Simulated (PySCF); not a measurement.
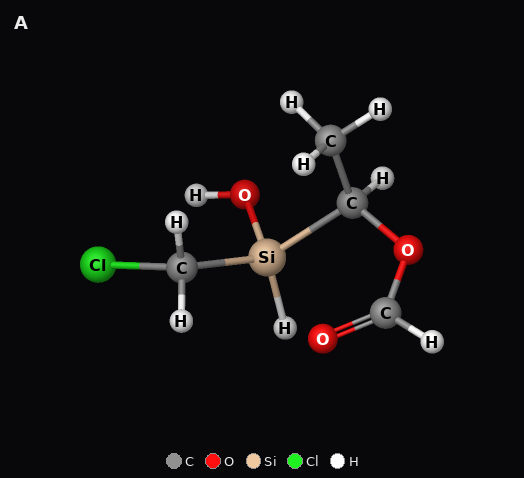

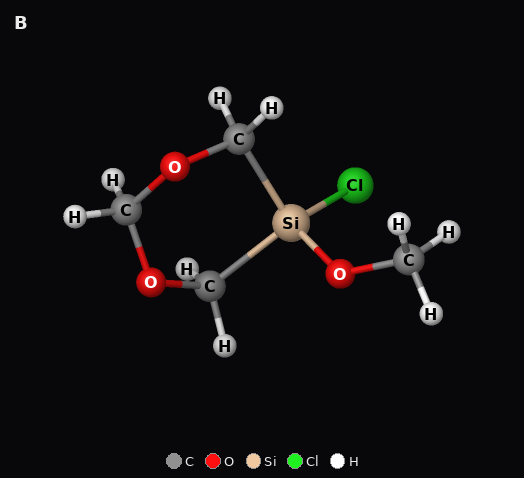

2 stationary structures of one formula. Geometries: GFN2-xTB. Electronic energies: PBE0/pcSseg-1 (PySCF 2.14.0), without zero-point energy. No frequency run is at hand to confirm each as a minimum. Each is one conformer, not always the lowest.

How are they related?

Answer. They are constitutional isomers of C4H9ClO3Si: A `C[C@@H](OC=O)[Si@H](O)CCl`, B `CO[Si]1(Cl)COCOC1`.

Which is lowest in energy, and by how much?

Answer. B is lowest; A lies 2.3 kcal/mol above it.

The geometry is semi-empirical. Around Si such bond lengths and angles can be off by a tenth of an ångström or more and by several degrees, and values that hang on the shape move with them.

Cost: of two timed runs behind this (PBE0/pcSseg-1 NMR shielding; inputs of 18 atoms), the shorter took 33 s of wall time and the longer 38 s, on one thread of Intel Xeon 6975P-C. The hosts were shared with other jobs, which can slow a run.
